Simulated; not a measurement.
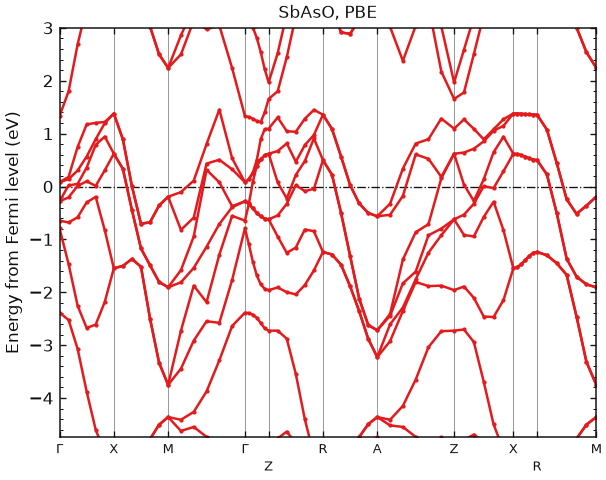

Band structure. Energies are counted from the Fermi level. The path runs straight from each named point to the next. The path has few k points, so lines between them are rough.

### What lattice type does the k path imply?

A primitive tetragonal lattice: the path Γ–X–M–Γ–Z–R–A–Z–X–R–M runs through the special points of its Brillouin zone.

Structure: SbAsO, space group P4/nmm, 6 atoms in the cell, a structure borrowed from another compound; a = 3.57 Å, b = 3.57 Å, c = 8.18 Å, α = 90.00°, β = 90.00°, γ = 90.00°.

Level of theory: DFT with PBE, PAW plane waves, no spin polarisation, 9×9×4 k mesh, Fermi-Dirac smearing of 0.1 eV.

### Metal, semiconductor or insulator?

A metal: bands cross the Fermi level along this path.

### Which levels at M lie nearest to the Fermi level?

At M the nearest levels lie 0.19 eV below and 2.24 eV above the Fermi level.

The structure was built from a prototype or by substitution, so it need not be a known phase. The atoms aren't at rest in this cell (largest force 5.8 eV/Å), so the relaxed material can differ. The cell is at 17 GPa in this functional.

Timing: the run behind this (6 atoms in its input) took 39 s on one thread (processor not recorded). The program was a development build.
